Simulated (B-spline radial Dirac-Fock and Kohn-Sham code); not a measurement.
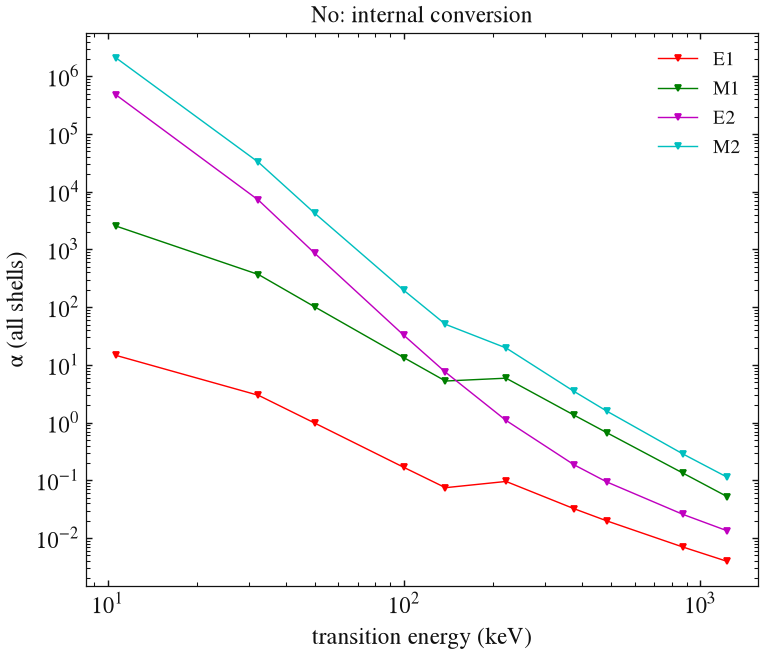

Fig. 1. Total internal conversion coefficients against transition energy, at the marked points and joined by straight lines (also across edges). The total sums all shells and leaves out internal pair formation. Species: nobelium (Z = 102). Method: a Dirac–Hartree–Slater potential of the neutral atom, no hole, surface-current nucleus (computed with a B-spline radial code).

E1 goes from 14.6 at 10.7 keV to 0.00396 at 1230 keV; M1 goes from 2540 at 10.7 keV to 0.0524 at 1230 keV; E2 goes from 473000 at 10.7 keV to 0.0134 at 1230 keV; M2 goes from 2.07 × 10⁶ at 10.7 keV to 0.114 at 1230 keV.
